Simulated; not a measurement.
Single-point calculation of NbN

NbN (Fm-3m, 2 atoms in the cell), computed with DFT, PBE, PAW with the program's default frozen-core files, scalar-relativistic, no spin polarisation.

Its volume is 0.62 times that of the source entry. It belongs to a series of runs on one base structure; here: volume scaled by 0.62, to set the pressure.

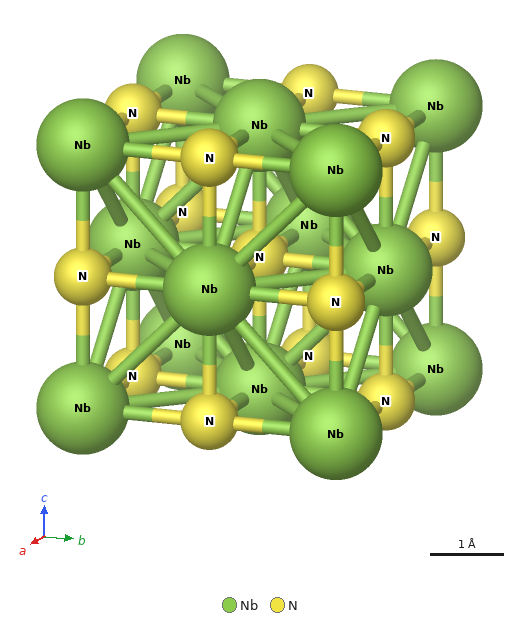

**Figure 1.** The structure as given in the input (ball-and-stick view of the cell 4 times as large as that of the calculation, set on its symmetry axes, seen slightly off an axis).

Input:
```yaml
crystal:
  lattice:
    - [0.0, 1.885146684, 1.885146684]
    - [1.885146684, 0.0, 1.885146684]
    - [1.885146684, 1.885146684, 0.0]
  atoms:
    - { symbol: Nb, position: [0.0, 0.0, 0.0] }
    - { symbol: "N", position: [0.5, 0.5, 0.5] }
kpoints:
  mp_grid: { grid: [18, 18, 18] }
scf:
  occupations: { method: fermi_dirac, width: 0.05 }
hamiltonian:
  xc: pbe
  pseudopotentials: { kind: paw }
output:
  forces: true
  stress: true
  eigenvalues: true
```

Machine: 1 thread of Intel Xeon (Sapphire Rapids), 64 GiB of memory available, shared host.

Command:
```bash
dft run input.yaml --threads 1 --pin off --max-ram 3584MiB --backend cpu --events-out ev --progress --plain --runs-dir out
```

What the program printed:
```
Engine: dft, x86_64-unknown-linux-gnu
Pseudopotentials: kind: paw
Pseudopotential: Nb, paw, valence charge 13, recommended cutoff 420 eV (normal), Nb.paw
Pseudopotential: N, paw, valence charge 5, recommended cutoff 420 eV (normal), N.paw
Functional definition: PBE
  parameter kappa = 0.804
  parameter beta = 0.06672455060314922
  exchange = pbe_x(kappa = kappa, mu = beta*pi^2/3)
  correlation = pbe_c(beta = beta)
Crystal: 2 atoms, lattice volume = 13.399 Å³
Basis set: ecut = 420 eV, 259 PW (Γ), exchange–correlation on 36×36×36 points (8 copies of the dense FFT grid, shifted against one another)
Bands: 13, of which v1, the nominal top of the filled ones, is band 9 counted from 1 (8 counted from 0)
Symmetry: 48 space group operations
Space group: Fm-3m (ITA 225), of the structure as read, at distance tolerance 2.4e-5 Å
k-points: 195 of 5832
Non-local potential: Nb, projectors of the file, l = 0: 3, l = 1: 2, l = 2: 2, l = 3: 1
Non-local potential: N, projectors of the file, l = 0: 2, l = 1: 2, l = 2: 1
PAW form: soft (Blöchl's): semilocal exchange-correlation on the pseudo side does not see the compensation charge
PAW one-centre angular grid: Nb, 590 points (default); XC on 64 Gauss nodes
PAW one-centre angular grid: N, 110 points (default); XC on 64 Gauss nodes
Initial density: superposition of atomic densities (neutral atoms: chi_scale 0, normalization atom), corrected by the library's trained network
Initial wavefunctions: pseudopotential atomic-orbital guess
Functional: x = pbe(κ = 0.804, μ = 0.2195149727645171), c = pbe(β = 0.06672455060314922)
SCF iter   1: F=—  HF=-4931.339549 eV  |F-HF|=—  |Δ(HF+E_count)|=         —  Δρ=3.00e-2  dr2=1.04e-1  ethr=1.77e-3  ⟨swp⟩=5.3  Hψ=32130  notcnv=0  defer=26
automatic band count: the SCF goes on with 17 bands, as 13 were too few: the levels above may hold too much charge
preconditioner: auto → none  [metal: Δε(μ)=0.019 eV  Ē_g=29.812 eV  σ=0.050 eV  W_gap=0.09  n_scr=0 (ndim 8)  ℏωp=40.6 eV  f_vac=0.000  D(μ)=0.60/eV (n_scr^D=0)]
SCF iter   2: F=—  HF=-4931.318608 eV  |F-HF|=—  |Δ(HF+E_count)|=   2.09e-2  Δρ=1.20e-2  dr2=1.71e-2  ethr=5.79e-4  ⟨swp⟩=2.0  Hψ=5716  notcnv=0  defer=400
SCF iter   3: F=—  HF=-4931.315333 eV  |F-HF|=—  |Δ(HF+E_count)|=   3.28e-3  Δρ=1.20e-3  dr2=5.70e-5  ethr=9.53e-5  ⟨swp⟩=2.4  Hψ=4548  notcnv=0  defer=492
SCF iter   4: F=—  HF=-4931.315350 eV  |F-HF|=—  |Δ(HF+E_count)|=   1.71e-5  Δρ=1.39e-4  dr2=1.35e-6  ethr=3.17e-7  ⟨swp⟩=2.4  Hψ=4495  notcnv=0  defer=492
iter 5 did not close the SCF: its close was put off for the readings that it lacked (scf_convergence_deferred on its scf_iter line)
SCF iter   5: F=-4931.315350 eV  HF=-4931.315350 eV  |F-HF|=8.11e-9  |Δ(HF+E_count)|=   4.07e-8  Δρ=2.28e-5  dr2=1.19e-8  ethr=7.52e-9  ⟨swp⟩=2.7  Hψ=4466  notcnv=0  defer=492
SCF iter   6: F=-4931.315350 eV  HF=-4931.315350 eV  |F-HF|=6.09e-11  |Δ(HF+E_count)|=   9.50e-9  Δρ=9.39e-7  dr2=8.53e-11  ethr=6.64e-11  ⟨swp⟩=5.8  Hψ=13525  notcnv=0
SCF 1 converged in 6 iterations: F = -4931.315350 eV  dr2 = 8.53e-11
  greatest PAW one-centre occupation: 1.002 electrons in one spin orbital (limit 2), on the Nb atom at site 0 (counted from 0), in its partial waves of l = 1
```

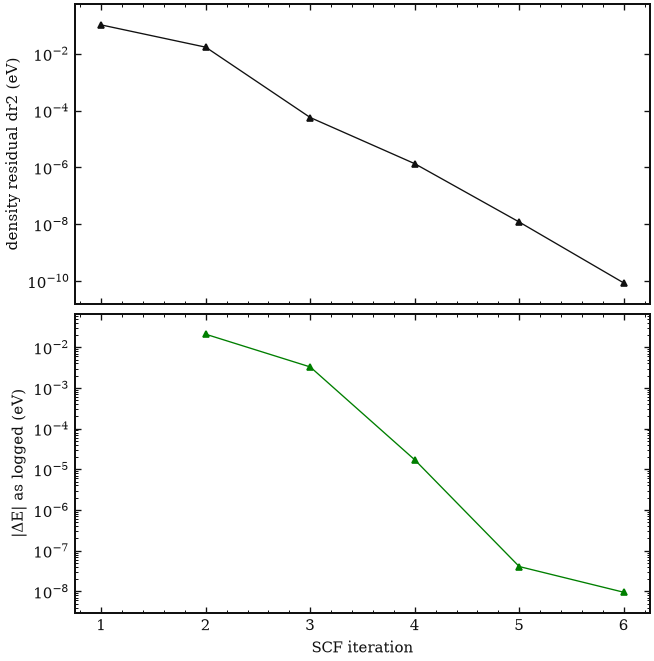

**Figure 2.** Convergence of the self-consistent field: density residual dr2 and size of the energy change against the SCF iteration. The residual falls at every step.

```
SCF converged after 6 iterations
Free energy (F): -4931.315350 eV
Harris-Foulkes:  -4931.315350 eV  (|F-HF|=6.09e-11)
Internal energy: -4931.310378 eV  (E = F + TS)
E sigma→0 (E₀):  -4931.312864 eV
Entropy (-TS):   -0.004971 eV (-2.486 meV/atom)
Fermi energy:    33.043139 eV
--- Per-component energies (eV) ---
  E_band       = 194.546257
  E_kinetic    = 583.851502
  E_local      = -403.265061  (includes V_loc(G=0)·N_el)
  E_nonlocal   = 170.437449
  E_hartree    = 143.616797
  E_xc         = -251.492912
  E_vxc        = -310.688400  (∫ρ·V_xc dr)
  E_paw        = -3205.395985  (= ΣΔE_a)
  E_vpaw       = -133.022781  (= ΣTr[D̂ρ^β])
  E_aug_tail   = 0.000136  (compensation charges beyond the density's cutoff)
  E_ewald      = -1969.062304
  E_smearing   = -0.004971  (= −TS)
  E_closure    = 0.000000  (closes the sum)
  Σ components = -4931.315350   (vs F -4931.315350, Δ=0.00e0)
--- Forces (eV/Å), atoms counted from 1 ---
  atom   1  Nb    -0.00000000    -0.00000000     0.00000000
  atom   2  N      0.00000000     0.00000000     0.00000000
  max |Σ_I F_I| component: 5.19e-30 eV/Å
--- Stress (GPa, compression-positive) ---
      409.023590       0.000000       0.000000
       -0.000000     409.023590       0.000000
        0.000000       0.000000     409.023590
  P = ⅓ Tr σ = 409.0236 GPa (4090.236 kbar)
--- Band table (eV; the first three rows and the last of 195) ---
  k-point 0: bands = ["-23.7121", "1.9115", "1.9115", "1.9115", "13.3247", "28.4084", "28.4084", "28.4084", "29.4997", "29.4997", "29.4997", "33.0051", "33.0051", "41.6617", "41.7140", "65.8127", "65.8127"]
  k-point 1: bands = ["-23.6866", "1.7315", "1.9022", "1.9022", "13.5119", "27.7789", "27.8513", "27.8513", "29.7265", "29.7265", "29.9457", "33.6030", "33.6030", "41.8375", "42.0927", "64.2384", "64.8286"]
  k-point 2: bands = ["-23.6126", "1.2397", "1.8759", "1.8759", "14.0254", "26.7012", "26.7936", "26.7936", "30.1860", "30.1860", "30.5508", "34.9972", "34.9972", "42.3125", "43.1706", "62.0309", "62.7361"]
  k-point 194: bands = ["-22.4818", "-0.9417", "-0.5571", "0.0856", "14.3483", "23.5662", "25.9529", "26.6371", "32.1200", "33.8028", "38.8822", "41.1707", "42.2453", "49.7071", "51.1832", "52.4170", "56.4667"]
```

Key numbers:

- outcome: converged
- space group (tolerance 0.01 Å): Fm-3m (225)
- electrons treated: 18
- free energy: −4931.3153 eV
- Fermi energy: 33.043 eV
- pressure: 409.02 GPa
- largest force (length of the vector): under 0.001 eV/Å
- wall time: 2.1 s
- peak memory: 0.36 GiB

Notes:

The cell is under a pressure of 409 GPa at this level, so it is not at its equilibrium volume.
